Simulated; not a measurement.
ZrAlH₄O₂Cl₃: several calculations on one system

**1. Relaxation**

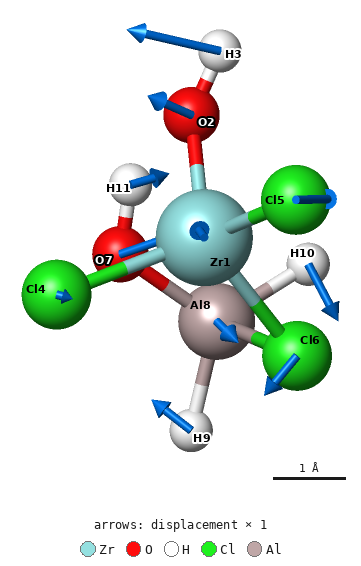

A relaxation of ZrAlH4O2Cl3. The starting structure is drawn; blue arrows show the displacements, at their true length. The two geometries are superimposed by the best rigid fit.

A ball-and-stick model, seen from a free direction.

The run was meant to prepare an end point of a later path (reaction) calculation, from a guessed geometry; whether the relaxed structure still is that end point isn't judged here.

The calculation used RKS PBE/def2-SVP. Set-up: no spin polarisation; force threshold 0.03 eV/Å; at most 50 steps.

> Describe the change and its energy.

The energy falls by 116.5 kJ/mol in 22 accepted moves (25 points after the start). The largest force component goes from 2 to 0.02 eV/Å. The line search rejected the trial steps at points 15, 19, 23 of the run, counted from 0. The largest move after the best rigid fit is that of H3, 1.43 Å. By element the largest moves are H 1.43 Å, Cl 1.20 Å, O 1.16 Å, Al 0.51 Å, Zr 0.51 Å. Near-neighbour distances that change, for instance: Zr1–O7 3.251 → 2.132 Å, Cl6–Al8 2.758 → 2.289 Å, Zr1–H11 3.124 → 2.738 Å, Zr1–Cl6 2.410 → 2.704 Å. New bonds form, among them: Zr1–O7 (3.25 → 2.13 Å). Bond angles that change, for instance: O2–Zr1–Cl6 111.2° → 159.0°, Zr1–O2–H3 134.4° → 170.9°, Cl4–Zr1–Cl6 114.0° → 91.4°. Among other motions, torsion angles change about O7–Al8 by about 95°, Zr1–Cl6 by about 35°.

**2. Relaxation**

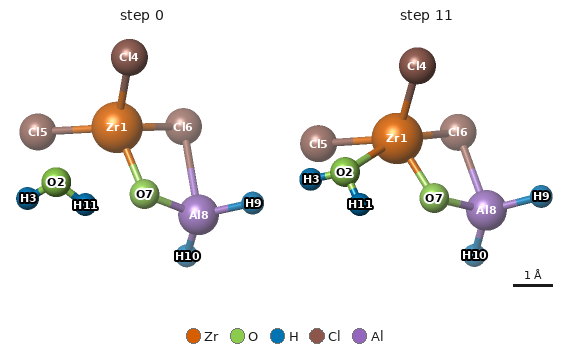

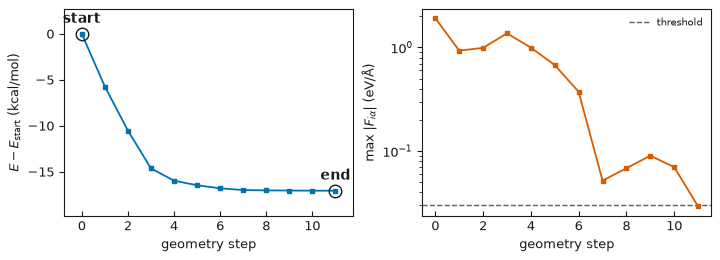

First and last geometry of a relaxation of ZrAlH$_{4}$O$_{2}$Cl$_{3}$, with the history of the run. Style: ball-and-stick. Shown at a tilt.

The run was meant to prepare an end point of a later path (reaction) calculation, from a guessed geometry; whether the relaxed structure still is that end point isn't judged here.

Method: RKS PBE/def2-SVP. (no spin polarisation; force threshold 0.03 eV/Å; at most 50 steps)

### Read the history and describe the run.

It converged. The atom that moves furthest after the best rigid fit is H3 (0.60 Å). By element the largest moves are H 0.60 Å, O 0.53 Å, Zr 0.46 Å, Cl 0.39 Å, Al 0.19 Å. Among the contacts that change: Zr1–O2 3.250 → 2.326 Å, Zr1–H3 3.603 → 2.843 Å, Zr1–H11 3.097 → 2.785 Å, Cl6–Al8 2.725 → 2.478 Å. New bonds form, among them: Zr1–O2 (3.25 → 2.33 Å). Among the angles between lasting bonds that change: Cl5–Zr1–Cl6 108.1° → 99.0°, Cl5–Zr1–O7 115.0° → 120.3°, Cl6–Al8–H9 99.6° → 104.7°. Over 11 geometry steps the energy falls by 17.1 kcal/mol. The largest force component goes from 1.9 to 0.029 eV/Å.

Limits of the set-up: the start holds two separate molecules, 2.2 Å apart at their closest, whose relative position is a soft coordinate and is computed without a dispersion correction.

**3. Path**

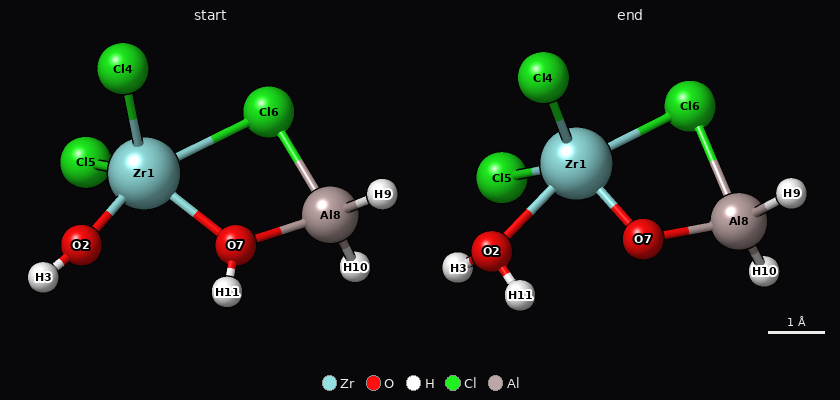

The two relaxed end points of a path for ZrAlH$_{4}$O$_{2}$Cl$_{3}$. A ball-and-stick model, seen at a tilt.

Level of theory: RKS PBE/def2-SVP.

Set-up: 5 movable images; climbing image; force threshold 0.05 eV/Å; iteration limit 60.

Start:
```xyz
11

Zr    0.1097   -0.1913    0.3517
O     0.4180    0.7199    1.9965
H     0.5098    1.3045    2.7632
Cl    1.7935    0.7348   -1.0143
Cl   -2.0306    0.6345   -0.2008
Cl   -0.2468   -2.2485   -1.3670
O     0.4307   -2.0293    1.3828
Al    0.2338   -3.6338    0.3912
H     1.6579   -4.3258    0.1962
H    -1.0744   -4.4034    0.8845
H     0.6599   -2.0029    2.3303
```

End:
```xyz
11

Zr    0.2280   -0.5961    0.1354
O     0.5966    0.4337    2.1883
H    -0.1903    0.9308    2.4963
Cl    2.1219    0.4357   -0.8461
Cl   -1.8548    0.5870    0.3664
Cl   -0.4676   -2.2874   -1.5946
O     0.5780   -2.1243    1.1877
Al    0.2384   -3.6974    0.3169
H     1.5499   -4.4451   -0.1945
H    -1.1023   -4.4071    0.8101
H     0.7638   -0.2711    2.8485
```

### Predict the minimum-energy path and its barrier.

The highest point, image 4, lies 69.7 kJ/mol above the start and 34.6 kJ/mol above the end; the end is at +35.1 kJ/mol relative to the start. A hydrogen atom shifts from one atom to another. Breaking: O7–H11 (0.98 → 1.25 at the top → 2.50 Å). Forming: O2–H11 (2.75 → 1.20 at the top → 0.98 Å). The band converged in 21 iterations, with a climbing image at the top. At the top, the vibrational analysis gives one imaginary mode (959i cm⁻¹), as a transition state must have.

Energies of the converged images:

```tsv
image	path (Å)	E (kJ/mol)
0	0.00	0.0
1	0.47	1.2
2	0.93	9.1
3	1.40	33.0
4	1.87	69.7
5	2.61	39.9
6	3.36	35.1
```

The geometry at the top of the path:

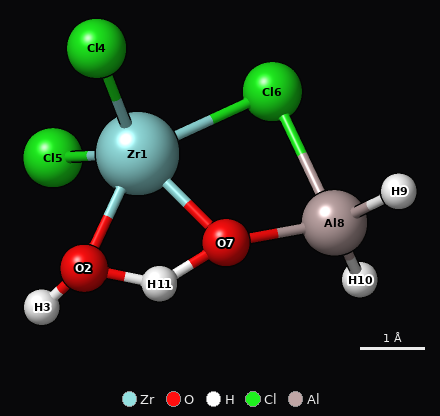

The run took 5.2 min on 4 threads of Arm Neoverse V1, on a shared host, peak memory 0.26 GiB.
